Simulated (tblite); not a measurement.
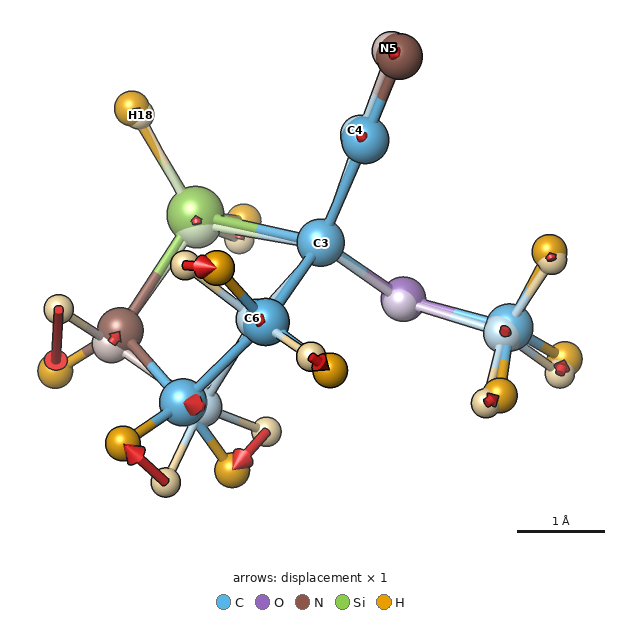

This is a relaxation of C₅H₁₀N₂OSi. The starting structure is drawn faded, the final one solid; red arrows show the displacements, at their true length. The two geometries are superimposed by the best rigid fit.

The picture is a ball-and-stick view, seen at a tilt.

All numbers below come from GFN2-xTB geometry optimisation, gas phase in tblite 0.8.0. 

What did the optimiser do to the structure, and how much energy did it gain?

An H atom moves most after the best rigid fit: 1.41 Å. Largest moves by element: H 1.41 Å, C 0.33 Å, N 0.18 Å, Si 0.11 Å, O 0.07 Å. Among the contacts that change: N–Si 1.796 → 1.714 Å, C–O 1.355 → 1.425 Å, H–N 1.052 → 1.006 Å, C–Si 1.898 → 1.935 Å. Bond angles that change, for instance: Si–N–H 105.1° → 125.1°, C–N–Si 98.4° → 115.2°, C–N–H 104.7° → 114.6°. Among other motions, torsion angles change about C–C by about 35°. After 93 geometry steps the energy has fallen by 95.3 kJ/mol.

Run time: the GFN2-xTB geometry optimisation behind this (19 atoms in its input) took 2.6 s of wall time on one thread of Intel Xeon at 2.5 GHz, with a peak memory of 0.18 GiB. The host was shared with other jobs, which can slow a run.
